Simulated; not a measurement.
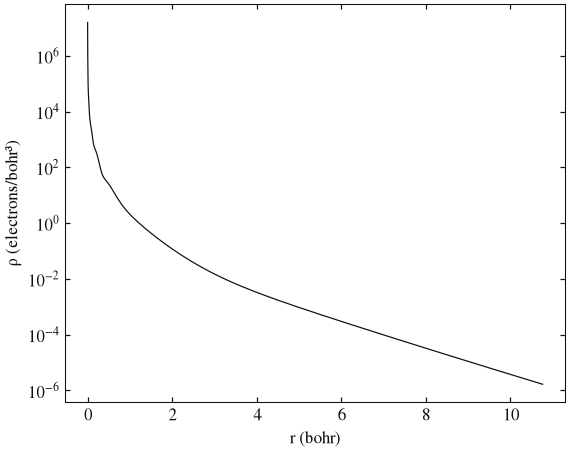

A free Mc atom in the configuration [Rn] 5f14 6d10 7s2 7p3 (open shells shared over both j by 2j + 1). Level of theory: Dirac Kohn-Sham, exchange-only LDA, spin-unpolarised, spherical densities, finite nucleus. Computed with the in-house radial solver.

The plot shows the electron density ρ(r) on a logarithmic scale.

### What does the plot show?

The density falls from 1.6×10⁷ electrons/bohr³ at the inner end (r = 0.00044 bohr) to 0.001 at r = 4.96 bohr, a common measure of the size of an atom or ion. The highest occupied orbital, 7p3/2 (⟨r⟩ = 3.72 bohr, −2.64 eV), is also the most diffuse and sets the fall-off far out: over the last part drawn ln ρ falls by 1.1 per bohr, against 2√(−2ε) = 0.88 for the pure exponential. The steps in the slope mark the shells; the radial density has its minima at 0.013, 0.051, 0.15 and 0.40 bohr.

Cost: the run behind this took 0.19 s of wall time on one thread (processor not recorded).
